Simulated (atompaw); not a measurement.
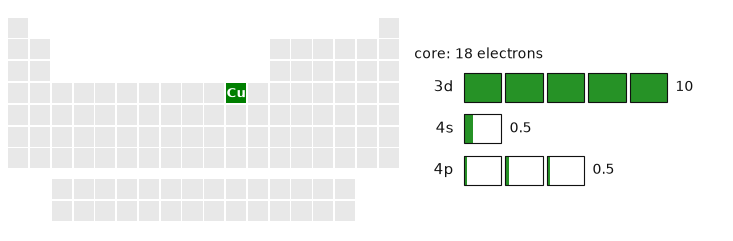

Figure 1. Left, the place of copper in the periodic table; right, the valence shells of the reference configuration: a box for each of the 2l + 1 orbitals, shaded by the share of the shell that is filled, with the electron count at the right.

# Run report: Cu, pseudopotential generation

Copper (Cu, Z = 29), core [Ar], reference valence 3d10 4s0.5 4p0.5, valence charge 11. Level asked for: PAW (atompaw) potential, PBE, scalar-relativistic, made with atompaw 4.2.0.5.

## The input
```
Cu 29
GGA-PBE scalarrelativistic loggrid 1500 logderivrange -2 5 176
4 4 3 0 0 0
4 0 0.5
4 1 0.5
0 0 0
c
c
c
v
c
c
v
v
2
3.00 2.25 2.25 2.20
y
1.9
n
y
1.05
n
y
2.3
n
custom polynom vanderbiltortho sinc
3 0 troulliermartins
3.00
3.00
3.00
3.00
1.05
1.05
```

The lines that ask for output files, and the closing END, are left off the end of the input.

Hardware: 1 CPU thread, shared host.

Launched with:
```bash
atompaw < Cu.input > Cu.log
```

## Log
```
 Completed calculations for Cu (AE)

 Exchange-correlation type: GGA, Perdew-Burke-Ernzerhof

 Radial integration grid is logarithmic
 r0 =   2.8831811E-04 h =   8.3612251E-03   n =      1500 rmax =   8.0000000E+01

 Scalar relativistic calculation

 AEatom converged in  36 iterations
   nz     =  29.00
   delta  =       1.478067847686E-14

 All Electron Orbital energies:
  n  l      occupancy      energy
  1  0      2.0000000E+00 -6.5063307E+02
  2  0      2.0000000E+00 -7.8168770E+01
  3  0      2.0000000E+00 -8.5147100E+00
  4  0      5.0000000E-01 -3.9817265E-01
  2  1      6.0000000E+00 -6.7475324E+01
  3  1      6.0000000E+00 -5.3872715E+00
  4  1      5.0000000E-01 -9.3385696E-02
  3  2      1.0000000E+01 -4.5423250E-01

 Total energy
   Total                    :    -3309.55066543462499

 ---
 Completed calculations for Cu (SC)

 Exchange-correlation type: GGA, Perdew-Burke-Ernzerhof

 Radial integration grid is logarithmic
 r0 =   2.8831811E-04 h =   8.3612251E-03   n =      1500 rmax =   8.0000000E+01

 Scalar relativistic calculation

 SCatom converged in   4 iterations
   nz     =  29.00
   delta  =       9.105632253939E-16

 Valence Electron Orbital energies:
  n  l      occupancy      energy
   4  0      5.0000000E-01 -3.9817265E-01
   4  1      5.0000000E-01 -9.3385698E-02
   3  2      1.0000000E+01 -4.5423250E-01

 Total energy
   Total                    :    -3309.55066543574821
   Valence                  :     -212.81217285414650

 PAW parameters:
       lmax =            2
         rc =    3.0172157082819684
        irc =         1108
   rc_shape =    2.2516405656465772
    rc_vloc =    2.2516405656465772
    rc_core =    2.2142959144224030
   Vloc: Norm-conserving Troullier-Martins with l= 3;e=   0.0000E+00
   Projector type: polynomial pseudization + Vanderbilt ortho.
   Sinc^2 compensation charge shape zeroed at   2.2516E+00

 Number of basis functions     6
 No.   n  nodes  l      Energy         Cp coeff         Occ
  1    4    3    0   -0.3981727E+00  0.1059823E+03  0.5000000E+00
  2  999    4    0    0.1900000E+01  0.9346868E+01  0.0000000E+00
  3    4    2    1   -0.9338570E-01  0.9253938E+03  0.5000000E+00
  4  999    3    1    0.1050000E+01  0.2425159E+01  0.0000000E+00
  5    3    0    2   -0.4542325E+00  0.1067070E+02  0.1000000E+02
  6  999    1    2    0.2300000E+01  0.4964829E+01  0.0000000E+00

 Eigenvalues of overlap operator (in the basis of projectors):
    1       -1.66476570E-01
    2        3.68929435E-02
    3        2.05725231E+00
    4        3.01457344E+01
    5        2.09375717E+02
    6        4.80741116E+02

The overlap operator has at least one negative eigenvalue!
It might be not positive definite...
Program is stopping.
This probably means that your projectors are too similar
or that your PAW basis is incomplete.
Advice: try to change your input parameters (f.i. : reference energies).
```

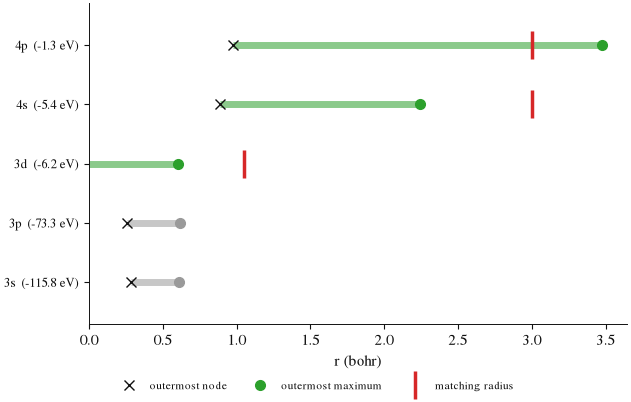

Figure 2. Outer shells of the all-electron reference atom: each bar runs from the outermost node (or the nucleus) to the outermost maximum of u(r); the tick is the radius chosen for the pseudo-wave. Shells without a tick have no pseudo-wave of their own. Levels, nodes and maxima are from ld1.x, scalar-relativistic.

- Radii against the shells: 3d: 1.05 bohr, outside the maximum; 4s: 3.00 bohr, outside the maximum; 4p: 3.00 bohr, between node and maximum.

## Outcome

- outcome: ended with an error
- wall time: 4.4 s

## Diagnosis

The generator stopped with the message “atompaw: The overlap operator has at least one negative eigenvalue!”. In words: the overlap operator built from these waves and projectors is not positive definite.
